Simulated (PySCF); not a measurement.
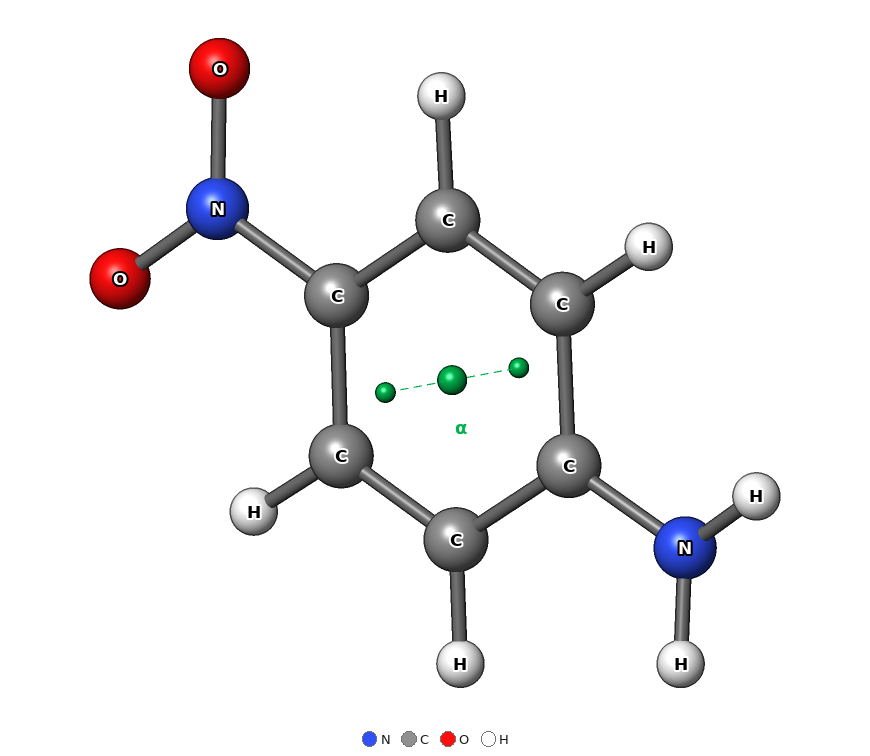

The small points mark where nucleus-independent chemical shifts (NICS) were computed: at the centre of each lettered ring and 1 Å above and below it. The geometry was computed by an optimisation with GFN2-xTB. No frequency run is at hand to confirm it as a minimum. Level of theory: GIAO PBE0/pcSseg-1 NMR shielding, non-relativistic, gas phase (PySCF 2.14.0).

Give NICS(0), NICS(1) and the out-of-plane component NICS(1)zz for each ring (means of the two sides).

```tsv
ring	members	NICS(0)	NICS(1)	NICS(1)zz
α	C6	−7.9	−9.5	−21.5
```

Values in ppm.

> What do the values say about the ring currents?

Ring α: diatropic, as in an aromatic ring. NICS is one index among several.

Time and hardware: the PBE0/pcSseg-1 NMR shielding run behind this (16 atoms in its input) took 32 s (wall time) on one thread (processor not recorded).
